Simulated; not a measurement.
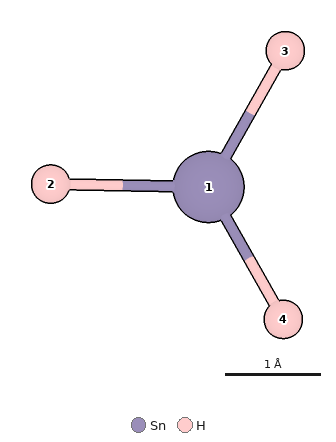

The structure as given in the input (ball-and-stick view, seen on its broad side; atoms are numbered from 1 in the order of the input). Sticks mark near contacts.

Run report: SnH$_{3}$, geometry relaxation

System: SnH$_{3}$, multiplicity 2.
Method: r2SCAN/def2-SVP, UKS, core potentials def2-SVP.

Figures and captions count atoms from 1; the log counts them from 0 in places.

**The input**
```yaml
crystal:
  periodic: [false, false, false]
  atoms:
    - {symbol: Sn, position_ang: [0.837100, -1.145700, 0.956400]}
    - {symbol: H, position_ang: [2.493700, -1.499800, 0.829900]}
    - {symbol: H, position_ang: [-0.166000, -2.460900, 0.544700]}
    - {symbol: H, position_ang: [0.410100, -0.448400, 2.452000]}
basis:
  gaussian:
    orbitals: def2-SVP
total_charge: 0
magnetization:
  spin_polarized: true
  initial_magnetization: 1
hamiltonian:
  xc: {name: r2SCAN}
relax: {}
```

Run as:
```bash
dft run run.yaml --threads 1 --pin off --max-ram 3480MiB --events-out events.jsonl --progress --plain --runs-dir runs
```

**Output**
```
The last accepted step is kept in runs//last_step.txt (removed where the run ends without a failure and the disk answers)
Functional definition: r2SCAN
  name "r2SCAN"
  parameter k0 = 0.174
  parameter k1 = 0.065
  parameter a1 = 4.9479
  exchange = r2scan_x(k0 = k0, k1 = k1, a1 = a1)
  correlation = r2scan_c
465 factors; their error is unknown
mean field evaluation 1: about -5880.2336 eV, gradient 6.5e0 eV
mean field evaluation 2: about -5880.4864 eV, gradient 3.7e0 eV
mean field evaluation 4: about -5880.5810 eV, gradient 1.2e-1 eV
mean field evaluation 8: about -5880.5776 eV, gradient 1.7e-2 eV
mean field -5880.57756445 eV, -216.1072394951 hartree, gradient 4.8e-5 eV, S^2 0.752610; 0 other end points of the search recorded, 0 dependent functions left out
the calculation of the forces begins
reference -5880.57757682 eV, -216.1072399495 hartree; 13, 12 occupied and 28, 29 virtual orbitals, 465 factors
relax step   1: F+E_penalty+E_count = -5880.57756445 eV  Δ(F+E_penalty+E_count) = +0.000e0 eV  max|allowed force component| = 3.845e-1 eV/Å  Δτ_max = 0.0000 Å  (24 SCF iters, accepted)
these checks for a lower state are left out or cut short: starts, cluster_reference, orbital_swaps, neighbouring_geometries, increment
465 factors; their error is unknown
mean field evaluation 16: about -5880.6051 eV, gradient 6.5e-2 eV
mean field -5880.60044697 eV, -216.1080804119 hartree, gradient 2.1e-5 eV, S^2 0.751962; 0 other end points of the search recorded, 0 dependent functions left out
the calculation of the forces begins
reference -5880.60045910 eV, -216.1080808577 hartree; 13, 12 occupied and 28, 29 virtual orbitals, 465 factors
relax step   2: F+E_penalty+E_count = -5880.60044697 eV  Δ(F+E_penalty+E_count) = -2.288e-2 eV  max|allowed force component| = 2.155e-1 eV/Å  Δτ_max = 0.1312 Å  (28 SCF iters, accepted)
these checks for a lower state are left out or cut short: starts, cluster_reference, orbital_swaps, neighbouring_geometries, increment
465 factors; their error is unknown
mean field -5880.60847242 eV, -216.1083753419 hartree, gradient 6.9e-5 eV, S^2 0.752054; 0 other end points of the search recorded, 0 dependent functions left out
the calculation of the forces begins
reference -5880.60848465 eV, -216.1083757912 hartree; 13, 12 occupied and 28, 29 virtual orbitals, 465 factors
relax step   3: F+E_penalty+E_count = -5880.60847242 eV  Δ(F+E_penalty+E_count) = -8.025e-3 eV  max|allowed force component| = 1.928e-2 eV/Å  Δτ_max = 0.0367 Å  (26 SCF iters, accepted)
these checks for a lower state are left out or cut short: starts, cluster_reference, orbital_swaps, neighbouring_geometries, increment
465 factors; their error is unknown
mean field evaluation 32: about -5880.6087 eV, gradient 1.4e-5 eV
mean field -5880.60867225 eV, -216.1083826854 hartree, gradient 1.4e-5 eV, S^2 0.752084; 0 other end points of the search recorded, 0 dependent functions left out
the calculation of the forces begins
reference -5880.60868450 eV, -216.1083831356 hartree; 13, 12 occupied and 28, 29 virtual orbitals, 465 factors
relax step   4: F+E_penalty+E_count = -5880.60867225 eV  Δ(F+E_penalty+E_count) = -1.998e-4 eV  max|allowed force component| = 1.493e-2 eV/Å  Δτ_max = 0.0105 Å  (23 SCF iters, accepted)
these checks for a lower state are left out or cut short: starts, cluster_reference, orbital_swaps, neighbouring_geometries, increment
465 factors; their error is unknown
mean field -5880.60873198 eV, -216.1083848806 hartree, gradient 7.2e-5 eV, S^2 0.752072; 0 other end points of the search recorded, 0 dependent functions left out
the calculation of the forces begins
reference -5880.60874422 eV, -216.1083853304 hartree; 13, 12 occupied and 28, 29 virtual orbitals, 465 factors
relax step   5: F+E_penalty+E_count = -5880.60873198 eV  Δ(F+E_penalty+E_count) = -5.973e-5 eV  max|allowed force component| = 2.112e-3 eV/Å  Δτ_max = 0.0037 Å  (20 SCF iters, accepted)
```

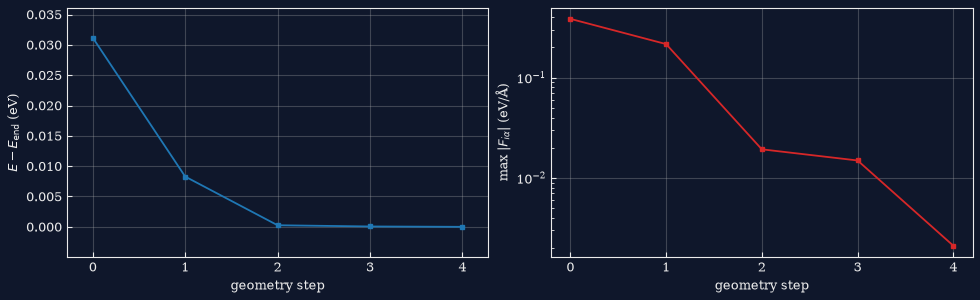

Progress of the relaxation, step by step (the first geometry is step 0 here and step 1 in the log).

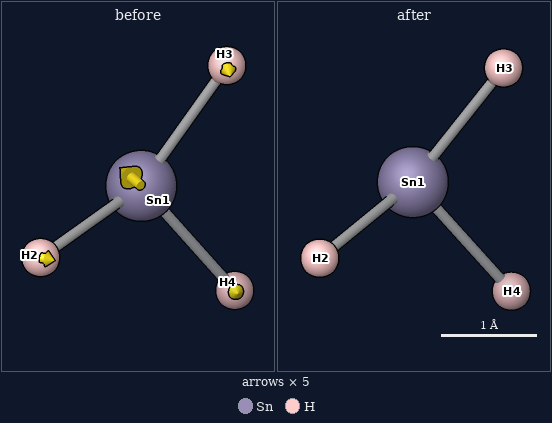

Before (left) and after (right) the relaxation, at one scale (ball-and-stick view, seen at a tilt). The yellow arrows give the displacements, magnified 5 times. The energy falls by 0.031 eV in 4 geometry steps. The largest force component goes from 0.38 to 0.0021 eV/Å. The largest move after the best rigid fit is that of Sn1, 0.088 Å. Largest moves by element: Sn 0.088 Å, H 0.036 Å. Among the contacts that change: Sn1–H2 1.699 → 1.722 Å. Among the angles that change: H2–Sn1–H3 113.3° → 109.4°, H3–Sn1–H4 112.3° → 109.3°. (Atoms are counted from 1 in the order of the input.)

```
465 factors; their error is unknown
mean field -5880.60873198 eV, -216.1083848806 hartree, gradient 7.2e-5 eV, S^2 0.752072; 1 other end points of the search recorded, 0 dependent functions left out
the calculation of the forces begins
reference -5880.60874422 eV, -216.1083853304 hartree; 13, 12 occupied and 28, 29 virtual orbitals, 465 factors
Total energy: -5880.60874422 eV, -216.1083853304 hartree
Atom 0 at     0.815986    -1.084007     0.897736 Å, force    -0.002112     0.000011     0.000483 eV/Å
Atom 1 at     2.481495    -1.520947     0.855788 Å, force     0.001056    -0.000385     0.000107 eV/Å
Atom 2 at    -0.147124    -2.473618     0.568245 Å, force     0.000692     0.000728     0.000187 eV/Å
Atom 3 at     0.424542    -0.476229     2.461231 Å, force     0.000364    -0.000353    -0.000776 eV/Å
Dipole moment:    -0.010604     0.041895    -0.040996 e Å
```

**Trajectory as extended XYZ (Å, eV, eV/Å), 5 frames, from step=1 to step=5**
```
4
Properties=species:S:1:pos:R:3:forces:R:3 step=1 energy=-5880.57756
Sn    0.8371   -1.1457    0.9564   -0.1901   0.3845  -0.3484
H     2.4937   -1.4998    0.8299    0.2027  -0.1447   0.0912
H    -0.1660   -2.4609    0.5447   -0.0258  -0.1884   0.0636
H     0.4101   -0.4484    2.4520    0.0132  -0.0513   0.1936
4
Properties=species:S:1:pos:R:3:forces:R:3 step=2 energy=-5880.60045
Sn    0.8050   -1.0534    0.8688    0.0892  -0.2155   0.2004
H     2.4693   -1.5314    0.8705   -0.0521   0.0786  -0.0669
H    -0.1337   -2.4775    0.5812   -0.0145   0.0828  -0.0531
H     0.4344   -0.4924    2.4625   -0.0225   0.0541  -0.0804
4
Properties=species:S:1:pos:R:3:forces:R:3 step=3 energy=-5880.60847
Sn    0.8140   -1.0792    0.8933    0.0105  -0.0181   0.0150
H     2.4773   -1.5226    0.8588    0.0188   0.0065  -0.0126
H    -0.1435   -2.4731    0.5710   -0.0183  -0.0077  -0.0142
H     0.4270   -0.4799    2.4599   -0.0109   0.0193   0.0118
4
Properties=species:S:1:pos:R:3:forces:R:3 step=4 energy=-5880.60867
Sn    0.8168   -1.0866    0.9002   -0.0027   0.0149  -0.0149
H     2.4831   -1.5201    0.8544   -0.0034  -0.0046   0.0060
H    -0.1485   -2.4733    0.5671    0.0031  -0.0046   0.0050
H     0.4235   -0.4748    2.4612    0.0030  -0.0057   0.0039
4
Properties=species:S:1:pos:R:3:forces:R:3 step=5 energy=-5880.60873
Sn    0.8160   -1.0840    0.8977   -0.0021   0.0000   0.0005
H     2.4815   -1.5209    0.8558    0.0011  -0.0004   0.0001
H    -0.1471   -2.4736    0.5682    0.0007   0.0007   0.0002
H     0.4245   -0.4762    2.4612    0.0004  -0.0004  -0.0008
```

**Summary**

```csv
quantity,value
outcome,converged
total energy,−216.108385 hartree
basis functions,41
largest force,0.002 eV/Å
⟨S²⟩,0.752
SCF solution under orbital rotations,stable
dipole moment,0.29 D
hardware,"1 thread of Arm Neoverse V2, 24 GiB of memory available, shared host"
wall time,11 s
peak memory,0.12 GiB
```
